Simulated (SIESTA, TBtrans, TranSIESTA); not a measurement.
# 3 layers of NaF(001) between Mo(100) leads (relaxed at zero bias, lead layers held): electron transport, part 3 of 4

Which level of theory is enough for the transmission of 3 layers of NaF(001) between Mo(100) leads (relaxed at zero bias, lead layers held)? The current runs along the third cell vector; the first and last atoms are layers of the leads.

SIESTA 5.4.2, TranSIESTA 5.4.2 and TBtrans 5.4.2; PBE, numerical atomic orbitals (DZP), PseudoDojo norm-conserving files converted to PSML; other levels are named step by step (the session's first sound run).

So far. Step 4 (Self-consistent junction, 0 V): The cycle met its tolerances with 120 electrons missing, so this case is not a sound solution and its transmission is not used. The charge balance is the check that shows it. Step 5 (The junction at zero bias, case periodic cell): Counted from each run's Fermi level, the end layer's on-site energies lie 0.040 eV from those of the bulk electrode, a small step on average.

## 6. T(E) at 0 V

This step: PBE, numerical atomic orbitals (DZP), PseudoDojo norm-conserving files converted to PSML; Hamiltonian of the periodic cell between leads' self-energies (TBtrans 5.4.2).

T(E) comes from the Green function of the saved Hamiltonian with both leads attached, energy by energy.

The input, TBT.fdf:

```
TS.Voltage 0 eV
TBT.HS DEV.TSHS
%block TBT.k
  16 0 0 0.0
  0 16 0 0.0
  0 0 1 0.0
%endblock TBT.k
%block TBT.Contour.line
  from -0.62 eV to 0.62 eV
  delta 0.04 eV
  method mid-rule
%endblock TBT.Contour.line
TBT.T.Bulk true
TBT.DOS.Gf true
TBT.T.Eig 0
TBT.Elecs.Eta 0.0001 eV
%include DEV.fdf
```

The run is started by

```
$ OMP_NUM_THREADS=1 mpirun -n 4 tbtrans TBT.fdf > periodic.tbt0.out
```

Output:

```text
[set-up: chosen lines alone; mixer, timer, moment and ruler lines and repeats of a warning are left out throughout]
                           *  WELCOME TO TBtrans  *
reinit: Reading from file TBT.fdf
reinit: System Label: DEV
tbt: Number of transport k-points = 130
tbt: Electronic temperature (reference)             =  300.0000 K
tbt: No applied bias
tbt:           >> Electrodes <<
tbt: >> Left
tbt:   Chemical shift                               =    0.000000 eV
tbt:   Electronic temperature                       =  300.000000 K
tbt:   Electrode self-energy imaginary Eta          =  0.1000E-03 eV
tbt: >> Right
tbt:   Chemical shift                               =    0.000000 eV
tbt:   Electronic temperature                       =  300.000000 K
tbt:   Electrode self-energy imaginary Eta          =  0.1000E-03 eV
ts:              >> TBtrans contour <<
 Left principal cell is extending out with 64 elements:
    Atom 4 connects with atom 1
    Orbital 65 connects with orbital 8
    Hamiltonian value: |H(65,7456)|@R=2 =  0.431E-06 eV
    Overlap          :  S(65,7456)|@R=2 = -0.528E-11
 Right principal cell is extending out with 64 elements:
    Atom 1 connects with atom 4
    Orbital 8 connects with orbital 65
    Hamiltonian value: |H(8,11237)|@R=-2 =  0.431E-06 eV
    Overlap          :  S(8,11237)|@R=-2 = -0.528E-11
Region (11): [A]-device
  [ 5 -- 15 ]
  [ 1 -- 4 ]
  [ 16 -- 19 ]
  [ 12 -- 15 ]
Region (3): [TRI] device region
tbt: [memory] sum of electrode and sparse: 8.856 MB
tbt: Estimated file size of DEV.TBT.nc: 4.867 MB
[...]
Currents (ensure entire Fermi function window):
Left -> Right, V [V] / I [A]:  0.00000     V /  0.00000     A
Left -> Right, V [V] / P [W]:  0.00000     V /  0.00000     W
```

It took 44 s on 4 MPI ranks of Arm Neoverse V2, shared host; peak memory 0.2 GiB.

This step gave:

| Quantity | Value |
| --- | --- |
| transmission at the Fermi level | 6.45e-4 |
| open channels of the lead | 1.679 |
| conductance | 6.48e-4 G₀ |
| conductance per area | 5.03e11 S/m² |
| thermopower | -22.04 μV/K |

One spin. The transmission by energy, zero at the Fermi level:

| energy (eV) | transmission |
| --- | --- |
| -0.600 | 1.7e-4 |
| -0.520 | 1.0e-4 |
| -0.480 | 0.0196 |
| -0.440 | 1.1e-4 |
| -0.400 | 6.3e-5 |
| -0.320 | 1.3e-4 |
| -0.240 | 1.9e-4 |
| -0.160 | 2.9e-4 |
| -0.120 | 4.3e-4 |
| -0.040 | 5.6e-4 |
| 0.000 | 6.5e-4 |
| 0.040 | 7.6e-4 |
| 0.120 | 8.4e-4 |
| 0.160 | 9.8e-4 |
| 0.240 | 0.00142 |
| 0.320 | 0.00286 |
| 0.400 | 0.00367 |
| 0.440 | 0.00615 |
| 0.520 | 0.0133 |
| 0.600 | 0.0300 |

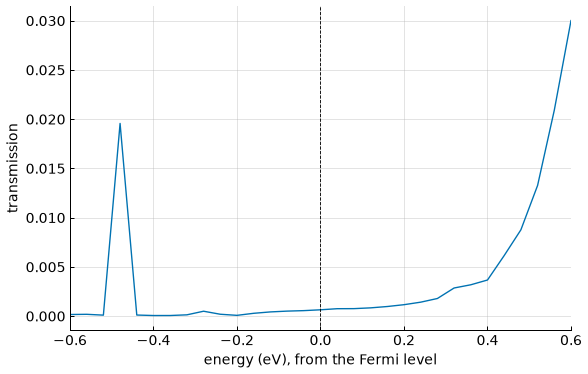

Transmission against energy.

At the mean Fermi level; k in fractions of b1, b2. Transmission by k, the first 40 of 130 rows:

| k1 | k2 | weight | t |
| --- | --- | --- | --- |
| -0.4375 | 0 | 0.007812 | 4.58e-5 |
| -0.375 | 0 | 0.007812 | 2.12e-5 |
| -0.3125 | 0 | 0.007812 | 8.75e-6 |
| -0.25 | 0 | 0.007812 | 9.15e-9 |
| -0.1875 | 0 | 0.007812 | 3.60e-9 |
| -0.125 | 0 | 0.007812 | 0.01616 |
| -0.0625 | 0 | 0.007812 | 0.004929 |
| 0 | 0 | 0.003906 | 9.92e-9 |
| 0.5 | 0 | 0.003906 | 4.30e-5 |
| -0.4375 | 0.0625 | 0.007812 | 3.77e-5 |
| -0.375 | 0.0625 | 0.007812 | 1.03e-5 |
| -0.3125 | 0.0625 | 0.007812 | 4.28e-6 |
| -0.25 | 0.0625 | 0.007812 | 3.79e-7 |
| -0.1875 | 0.0625 | 0.007812 | 4.42e-5 |
| -0.125 | 0.0625 | 0.007812 | 0.005795 |
| -0.0625 | 0.0625 | 0.007812 | 0.004252 |
| 0 | 0.0625 | 0.007812 | 0.004929 |
| 0.0625 | 0.0625 | 0.007812 | 0.004252 |
| 0.125 | 0.0625 | 0.007812 | 0.005795 |
| 0.1875 | 0.0625 | 0.007812 | 4.42e-5 |
| 0.25 | 0.0625 | 0.007812 | 3.79e-7 |
| 0.3125 | 0.0625 | 0.007812 | 4.28e-6 |
| 0.375 | 0.0625 | 0.007812 | 1.03e-5 |
| 0.4375 | 0.0625 | 0.007812 | 3.77e-5 |
| 0.5 | 0.0625 | 0.007812 | 3.52e-5 |
| -0.4375 | 0.125 | 0.007812 | 9.65e-6 |
| -0.375 | 0.125 | 0.007812 | 1.04e-6 |
| -0.3125 | 0.125 | 0.007812 | 3.64e-12 |
| -0.25 | 0.125 | 0.007812 | 8.72e-6 |
| -0.1875 | 0.125 | 0.007812 | 1.19e-4 |
| -0.125 | 0.125 | 0.007812 | 6.61e-4 |
| -0.0625 | 0.125 | 0.007812 | 0.005795 |
| 0 | 0.125 | 0.007812 | 0.01616 |
| 0.0625 | 0.125 | 0.007812 | 0.005795 |
| 0.125 | 0.125 | 0.007812 | 6.61e-4 |
| 0.1875 | 0.125 | 0.007812 | 1.19e-4 |
| 0.25 | 0.125 | 0.007812 | 8.72e-6 |
| 0.3125 | 0.125 | 0.007812 | 3.64e-12 |
| 0.375 | 0.125 | 0.007812 | 1.04e-6 |
| 0.4375 | 0.125 | 0.007812 | 9.65e-6 |

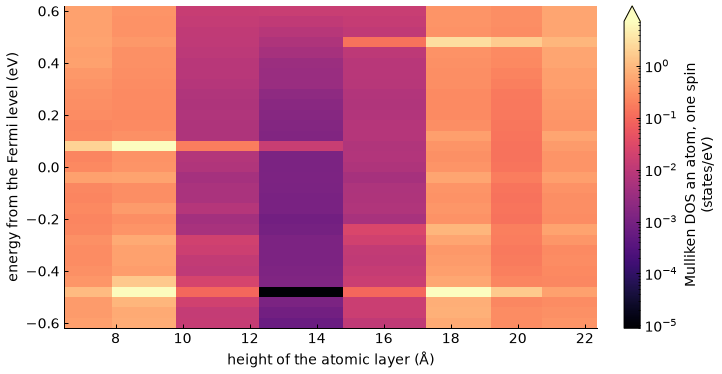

Mulliken DOS an atom, one spin over height of the atomic layer and energy from the Fermi level.

One spin. Table of open channels of the lead by energy, zero at the Fermi level:

| energy (eV) | open channels of the lead |
| --- | --- |
| -0.600 | 1.60 |
| -0.520 | 1.55 |
| -0.440 | 1.54 |
| -0.400 | 1.57 |
| -0.320 | 1.57 |
| -0.240 | 1.57 |
| -0.160 | 1.66 |
| -0.120 | 1.63 |
| -0.040 | 1.68 |
| 0.000 | 1.68 |
| 0.040 | 1.73 |
| 0.120 | 1.73 |
| 0.160 | 1.69 |
| 0.240 | 1.93 |
| 0.320 | 2.10 |
| 0.400 | 2.33 |
| 0.440 | 2.38 |
| 0.520 | 2.41 |
| 0.600 | 2.40 |

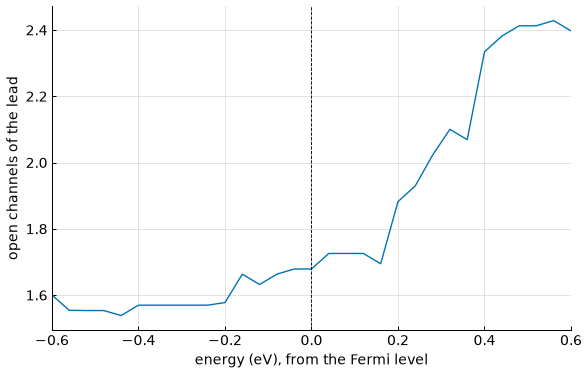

Open channels of the lead, plotted against energy.

One spin; device region. Table of density of states, device by energy, zero at the Fermi level; read off at these points:

| energy (eV) | density of states, device (states/eV) |
| --- | --- |
| -0.600 | 2.48 |
| -0.520 | 2.62 |
| -0.480 | 17.7 |
| -0.440 | 3.00 |
| -0.400 | 1.69 |
| -0.320 | 1.63 |
| -0.240 | 2.27 |
| -0.160 | 1.48 |
| -0.120 | 1.29 |
| -0.040 | 2.20 |
| 0.000 | 1.41 |
| 0.040 | 1.34 |
| 0.080 | 12.1 |
| 0.120 | 1.74 |
| 0.160 | 1.30 |
| 0.240 | 1.37 |
| 0.320 | 1.58 |
| 0.400 | 1.94 |
| 0.440 | 1.95 |
| 0.480 | 6.61 |
| 0.520 | 2.01 |
| 0.600 | 2.08 |

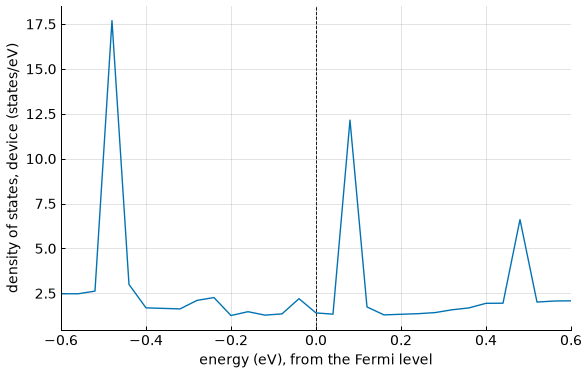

Density of states, device against energy.

The conductance is 6.5e-4 G0. The thermopower is negative, since T(E) rises through the Fermi level. By hand: With G0 = 2e²/h = 77.48 µS, G = 6.5e-4 × 77.48 µS = 0.0502 µS, a resistance of 19.9 MΩ a cell. Mott's formula S = −(π²k²T/3e) d ln T/dE has the factor 7.33 µV/K × eV at 300 K; T(−0.05 eV) = 5.48e-4 and T(+0.05 eV) = 7.58e-4 give a slope of 3.24 per eV and S ≈ -23.8 µV/K, against -22.0 from the full integral. Per area that is a resistance of 1.99 Ω µm². The largest transmission lies at k = (-0.12, 0.00), 0.016.

## 7. Self-consistent junction, 0 V, case basis SZP, periodic cell

This step: PBE, numerical atomic orbitals (SZP), PseudoDojo norm-conserving files converted to PSML; periodic run of the junction (SIESTA 5.4.2).

Changed here: basis SZP, periodic cell. A smaller basis is cheaper as a rule and a larger one more complete; the conductance shows what that is worth. The electrode was run again at this level first.

The input, DEV.fdf:

```
SystemLabel DEV
NumberOfAtoms 19
NumberOfSpecies 3
%block ChemicalSpeciesLabel
  1 42 Mo
  2 9 F
  3 11 Na
%endblock ChemicalSpeciesLabel
LatticeConstant 1.0 Ang
%block LatticeVectors
  3.160000 0.000000 0.000000
  0.000000 3.160000 0.000000
  0.000000 0.000000 28.660000
%endblock LatticeVectors
AtomicCoordinatesFormat Ang
%block AtomicCoordinatesAndAtomicSpecies
  0.000000 0.000000 0.790000 1
  1.580000 1.580000 2.370000 1
  0.000000 0.000000 3.950000 1
  1.580000 1.580000 5.530000 1
  -0.000000 0.000000 7.175499 1
  1.580000 1.580000 8.604438 1
  1.580000 1.580000 11.062631 2
  0.000000 -0.000000 10.988524 3
  0.000000 0.000000 13.537515 2
  1.580000 1.580000 13.529637 3
  1.580000 1.580000 16.018139 2
  0.000000 0.000000 16.039411 3
  1.580000 1.580000 18.474200 1
  -0.000000 -0.000000 19.901539 1
  1.580000 1.580000 21.551291 1
  0.000000 0.000000 23.130000 1
  1.580000 1.580000 24.710000 1
  0.000000 0.000000 26.290000 1
  1.580000 1.580000 27.870000 1
%endblock AtomicCoordinatesAndAtomicSpecies
XC.Functional GGA
XC.Authors PBE
PAO.BasisSize SZP
PAO.EnergyShift 0.01 Ry
PAO.SplitNorm 0.15
Mesh.Cutoff 300 Ry
ElectronicTemperature 300 K
Spin non-polarized
MaxSCFIterations 200
SCF.MustConverge true
SCF.DM.Tolerance 0.0001
SCF.H.Tolerance 0.001 eV
SCF.Mixer.Method Pulay
SCF.Mixer.Weight 0.05
SCF.Mixer.History 10
WriteMullikenPop 1
%block kgrid.MonkhorstPack
  8 0 0 0.0
  0 8 0 0.0
  0 0 2 0.0
%endblock kgrid.MonkhorstPack
%block TS.Elecs
  Left
  Right
%endblock TS.Elecs
%block TS.Elec.Left
  HS ELEC.TSHS
  DM-init bulk
  chemical-potential Left
  semi-inf-direction -A3
  electrode-position 1
  bulk true
  Eta 0.0001 eV
  Out-of-core true
  tbt.Out-of-core false
%endblock TS.Elec.Left
%block TS.Elec.Right
  HS ELEC.TSHS
  DM-init bulk
  chemical-potential Right
  semi-inf-direction +A3
  electrode-position end -1
  bulk true
  Eta 0.0001 eV
  Out-of-core true
  tbt.Out-of-core false
%endblock TS.Elec.Right
%block TS.ChemPots
  Left
  Right
%endblock TS.ChemPots
%block TS.ChemPot.Left
  mu V/2
  contour.eq
    begin
      C-Left
      T-Left
    end
%endblock TS.ChemPot.Left
%block TS.Contour.C-Left
  part circle
  from -80.0 eV + V/2 to -10 kT + V/2
  points 40
  method g-legendre
%endblock TS.Contour.C-Left
%block TS.Contour.T-Left
  part tail
  from prev to inf
  points 10
  method g-fermi
%endblock TS.Contour.T-Left
%block TS.ChemPot.Right
  mu -V/2
  contour.eq
    begin
      C-Right
      T-Right
    end
%endblock TS.ChemPot.Right
%block TS.Contour.C-Right
  part circle
  from -80.0 eV - V/2 to -10 kT - V/2
  points 40
  method g-legendre
%endblock TS.Contour.C-Right
%block TS.Contour.T-Right
  part tail
  from prev to inf
  points 10
  method g-fermi
%endblock TS.Contour.T-Right
TS.Elecs.Neglect.Principal true
TS.Contours.Eq.Pole 2.5 eV
%block TS.Contours.nEq
  neq
%endblock TS.Contours.nEq
%block TS.Contour.nEq.neq
  part line
  from -|V|/2 - 5 kT to |V|/2 + 5 kT
  delta 0.02 eV
  method mid-rule
%endblock TS.Contour.nEq.neq
Diag.ParallelOverK true
SaveElectrostaticPotential true
DM.UseSaveDM true
SolutionMethod diagon
TS.HS.Save true
```

The run is started by

```
$ OMP_NUM_THREADS=1 mpirun -n 4 siesta DEV.fdf > szp.scf0.out
```

Output:

```text
[...]
initatomlists: Number of atoms, orbitals, and projectors:     19   220   297
siesta: k-grid: Number of k-points = 77
Attempting to read DM from file... Failed...
InitMesh: MESH = 36 x 36 x 300 = 388800
[...]
iscf     Eharris(eV)        E_KS(eV)     FreeEng(eV)     dDmax    Ef(eV) dHmax(eV)
[...]
scf:   23   -30593.649247   -30593.649249   -30593.670649  0.000111 -3.510837  0.002251
   scf:   24   -30593.649249   -30593.649249   -30593.670650  0.000036 -3.510849  0.001704
   scf:   25   -30593.649250   -30593.649249   -30593.670650  0.000043 -3.510857  0.001447
   scf:   26   -30593.649252   -30593.649251   -30593.670650  0.000055 -3.510868  0.000945
[...]
SCF Convergence by DM+H criterion
max |DM_out - DM_in|         :     0.0000546228
max |H_out - H_in|      (eV) :     0.0009453117
SCF cycle converged after 26 iterations
siesta:         Total =  -30593.649251
siesta:         Fermi =      -3.510868
Job completed
```

It took 49 s on 4 MPI ranks; peak memory 1 GiB.

The potential energy less E_F, planar mean oscillates, so the rows of the table below give means over windows of 1.62 Å about each position, cut where the curve ends. Its first 14 maxima inside the range that stand out by 2 % of the span (Å: eV): 1.6: -8.06, 3.2: -7.95, 4.8: -7.91, 6.4: -6.98, 7.9: -10.5, 9.9: -0.0853, 12.2: 0.0168, 14.8: -0.0995, 17.1: 0.0943, 19.2: -10.4, 20.7: -6.82, 22.4: -7.87, 23.9: -8.01, 25.5: -7.96. Its first 14 minima: 0.8: -28.0, 2.4: -28.0, 3.9: -27.8, 5.5: -27.9, 7.2: -28.1, 8.6: -27.6, 11.0: -14.7, 13.6: -15.1, 16.0: -15.0, 18.5: -27.4, 19.9: -28.0, 21.6: -27.7, 23.1: -27.9, 24.7: -28.0.

Electrostatic, planar mean. The potential energy less E_F, planar mean by z; means over each step:

| z (Å) | potential energy less E_F, planar mean (eV) |
| --- | --- |
| 0.81 | -16.9 |
| 2.43 | -16.9 |
| 4.05 | -16.8 |
| 5.67 | -16.6 |
| 7.29 | -17.5 |
| 8.91 | -14.4 |
| 10.53 | -5.95 |
| 12.15 | -1.56 |
| 13.77 | -6.98 |
| 15.39 | -5.17 |
| 17.01 | -2.67 |
| 18.63 | -17.1 |
| 20.25 | -16.5 |
| 21.87 | -16.9 |
| 23.49 | -17.0 |
| 25.11 | -17.1 |
| 26.73 | -17.2 |
| 28.35 | -20.4 |

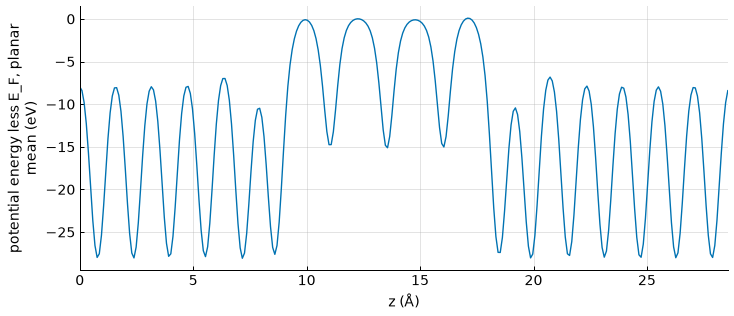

Potential energy less E_F, planar mean against z.

Counted from each run's Fermi level, the end layer's on-site energies lie 0.040 eV from those of the bulk electrode, a small step on average. The largest force on an atom between the electrode layers is 0.34 eV/Å.

## 8. Transmission at zero bias

This step: PBE, numerical atomic orbitals (SZP), PseudoDojo norm-conserving files converted to PSML; Hamiltonian of the periodic cell between leads' self-energies (TBtrans 5.4.2).

TBT.fdf is that of step 6.

The run is started by

```
$ OMP_NUM_THREADS=1 mpirun -n 4 tbtrans TBT.fdf > szp.tbt0.out
```

Output:

```text
[set-up: chosen lines alone; mixer, timer, moment and ruler lines and repeats of a warning are left out throughout]
                           *  WELCOME TO TBtrans  *
reinit: Reading from file TBT.fdf
reinit: System Label: DEV
tbt: Number of transport k-points = 130
tbt: Electronic temperature (reference)             =  300.0000 K
tbt: No applied bias
tbt:           >> Electrodes <<
tbt: >> Left
tbt:   Chemical shift                               =    0.000000 eV
tbt:   Electronic temperature                       =  300.000000 K
[...]
Overlap          :  S(46,5103)|@R=2 = -0.528E-11
 Right principal cell is extending out with 64 elements:
    Atom 1 connects with atom 4
    Orbital 7 connects with orbital 46
    Hamiltonian value: |H(7,7690)|@R=-2 =  0.431E-06 eV
    Overlap          :  S(7,7690)|@R=-2 = -0.528E-11
Region (11): [A]-device
  [ 5 -- 15 ]
  [ 1 -- 4 ]
  [ 16 -- 19 ]
  [ 12 -- 15 ]
Region (3): [TRI] device region
tbt: [memory] sum of electrode and sparse: 4.964 MB
tbt: Estimated file size of DEV.TBT.nc: 3.437 MB
[...]
Currents (ensure entire Fermi function window):
Left -> Right, V [V] / I [A]:  0.00000     V /  0.00000     A
Left -> Right, V [V] / P [W]:  0.00000     V /  0.00000     W
```

It took 17 s on 4 MPI ranks; peak memory 0.2 GiB.

One spin. Table of transmission by energy, zero at the Fermi level:

| energy (eV) | transmission |
| --- | --- |
| -0.600 | 9.0e-4 |
| -0.520 | 4.3e-4 |
| -0.480 | 0.0108 |
| -0.440 | 3.3e-4 |
| -0.400 | 3.3e-4 |
| -0.320 | 8.3e-4 |
| -0.240 | 6.0e-4 |
| -0.160 | 3.8e-4 |
| -0.120 | 5.3e-4 |
| -0.040 | 7.2e-4 |
| 0.000 | 7.9e-4 |
| 0.040 | 8.6e-4 |
| 0.120 | 0.00137 |
| 0.160 | 0.00128 |
| 0.240 | 0.00190 |
| 0.320 | 0.00316 |
| 0.400 | 0.00530 |
| 0.440 | 0.00911 |
| 0.520 | 0.0230 |
| 0.600 | 0.0332 |

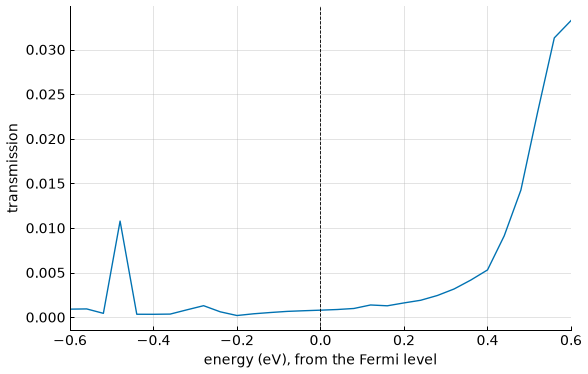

Transmission against energy.

The conductance is 8.0e-4 G0, 23 % over that of the case periodic cell. The thermopower is negative, since T(E) rises through the Fermi level. The layers next to the electrodes carry up to 3.2 times the density of states of their neighbours, as a mean over the energy window, which a clean join to the bulk electrodes would not give, so these densities of states aren't the junction's own. In two junctions of this kind that were run again with their own Hamiltonian in the electrode layers, the excess vanished and the conductance moved by 4 and 5 % (one of them with a smaller broadening too); single k-points can move more. Per area that is a resistance of 1.61 Ω µm².

## 9. Self-consistent junction, 0 V, case functional LDA, periodic cell

This step: LDA, numerical atomic orbitals (DZP), PseudoDojo norm-conserving files converted to PSML; periodic run of the junction (SIESTA 5.4.2).

Changed here: functional LDA, periodic cell. The functional moves the levels of the channel against the Fermi level. The electrode was run again at this level first.

Edit DEV.fdf of step 7 so:

```diff
@@ -36,5 +36,5 @@
 %endblock AtomicCoordinatesAndAtomicSpecies
-XC.Functional GGA
-XC.Authors PBE
-PAO.BasisSize SZP
+XC.Functional LDA
+XC.Authors PW92
+PAO.BasisSize DZP
 PAO.EnergyShift 0.01 Ry
```

The run is started by

```
$ OMP_NUM_THREADS=1 mpirun -n 4 siesta DEV.fdf > lda.scf0.out
```

Output:

```text
[...]
initatomlists: Number of atoms, orbitals, and projectors:     19   313   297
siesta: k-grid: Number of k-points = 77
Attempting to read DM from file... Failed...
InitMesh: MESH = 36 x 36 x 300 = 388800
[...]
iscf     Eharris(eV)        E_KS(eV)     FreeEng(eV)     dDmax    Ef(eV) dHmax(eV)
[...]
scf:   23   -30614.975725   -30614.975724   -30614.999253  0.000160 -3.864230  0.003642
   scf:   24   -30614.975723   -30614.975723   -30614.999253  0.000064 -3.864244  0.001754
   scf:   25   -30614.975722   -30614.975723   -30614.999253  0.000033 -3.864255  0.001108
   scf:   26   -30614.975723   -30614.975723   -30614.999254  0.000026 -3.864288  0.000922
[...]
SCF Convergence by DM+H criterion
max |DM_out - DM_in|         :     0.0000263856
max |H_out - H_in|      (eV) :     0.0009222961
SCF cycle converged after 26 iterations
siesta:         Total =  -30614.975723
siesta:         Fermi =      -3.864288
Job completed
```

It took 85 s on 4 MPI ranks; peak memory 1.1 GiB.

The potential energy less E_F, planar mean oscillates, so the rows of the table below give means over windows of 1.62 Å about each position, cut where the curve ends. Its first 14 maxima inside the range that stand out by 2 % of the span (Å: eV): 1.6: -7.76, 3.2: -7.65, 4.8: -7.62, 6.4: -6.67, 7.9: -10.2, 9.9: 0.495, 12.2: 0.955, 14.8: 0.843, 17.1: 0.671, 19.2: -10.1, 20.7: -6.51, 22.4: -7.58, 23.9: -7.71, 25.5: -7.66. Its first 14 minima: 0.8: -27.7, 2.4: -27.8, 3.9: -27.6, 5.5: -27.6, 7.2: -27.8, 8.6: -27.4, 11.0: -14.2, 13.6: -14.5, 16.0: -14.5, 18.5: -27.2, 19.9: -27.7, 21.6: -27.5, 23.1: -27.7, 24.7: -27.7.

Electrostatic, planar mean. Table of potential energy less E_F, planar mean by z; means over each step:

| z (Å) | potential energy less E_F, planar mean (eV) |
| --- | --- |
| 0.81 | -16.6 |
| 2.43 | -16.6 |
| 4.05 | -16.5 |
| 5.67 | -16.3 |
| 7.29 | -17.2 |
| 8.91 | -14.2 |
| 10.53 | -5.35 |
| 12.15 | -0.680 |
| 13.77 | -6.19 |
| 15.39 | -4.39 |
| 17.01 | -2.13 |
| 18.63 | -16.9 |
| 20.25 | -16.2 |
| 21.87 | -16.6 |
| 23.49 | -16.7 |
| 25.11 | -16.8 |
| 26.73 | -16.9 |
| 28.35 | -20.1 |

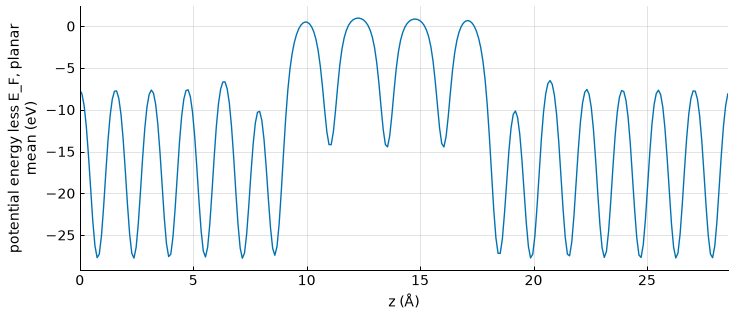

Potential energy less E_F, planar mean against z.

Counted from each run's Fermi level, the end layer's on-site energies lie 0.038 eV from those of the bulk electrode, a small step on average. The largest force on an atom between the electrode layers is 0.39 eV/Å.

[end of part 3 of 4]

[Logs are printed without paths, hosts, clocks, repeated set-up lines and the standing remarks that a program may print on its own settings, such as how far it seeks lower states.]

[Hosts, paths, dates, database ids (printed as entryN), source tags and the programs' standing remarks are cut or masked in the printed files.]

[The hand estimate by Mott's formula is printed only where it lies within 25 % of the full integral.]
